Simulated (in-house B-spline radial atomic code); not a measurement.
The Ac⁺ ion in the configuration [Xe] 4f14 5d9 6s2 6p6 6f1 7s2 (high spin). All numbers are computed, not measured: scalar-relativistic (spin-free one-electron X2C) revTPSS, spin-polarised, spherical fractional occupations, Fermi nucleus, basis-set limit (an in-house B-spline radial code). Radial functions and radii carry no picture-change correction.

```
Z = 89
electrons = 88.0
configuration = [Xe] 4f14 5d9 6s2 6p6 6f1 7s2
hamiltonian = x2c
method = revtpss,revtpss
spin_polarised = True
nucleus = fermi
rms_radius = 5.669742287528599
mass_number = 227
atomic_mass = 227.027750594
speed_of_light = 137.035999084
```

Wanted: the radial probability densities P² of 5d up and 6f up.

5d up: outer maximum at 0.852 bohr, ⟨r⟩ = 0.949 bohr, 2 nodes, eigenvalue −100.8 eV; 6f up: outer maximum at 7.23 bohr, ⟨r⟩ = 7.62 bohr, 2 nodes, eigenvalue −2.65 eV.

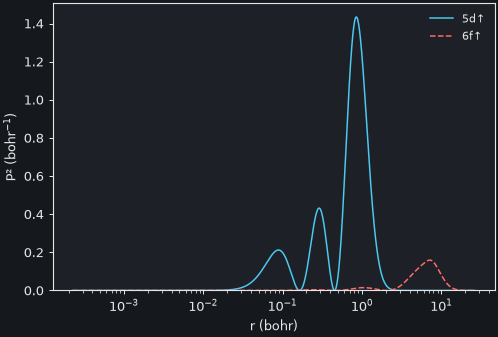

Cost: the run behind this needed 0.46 s of wall time on one thread (processor not recorded).
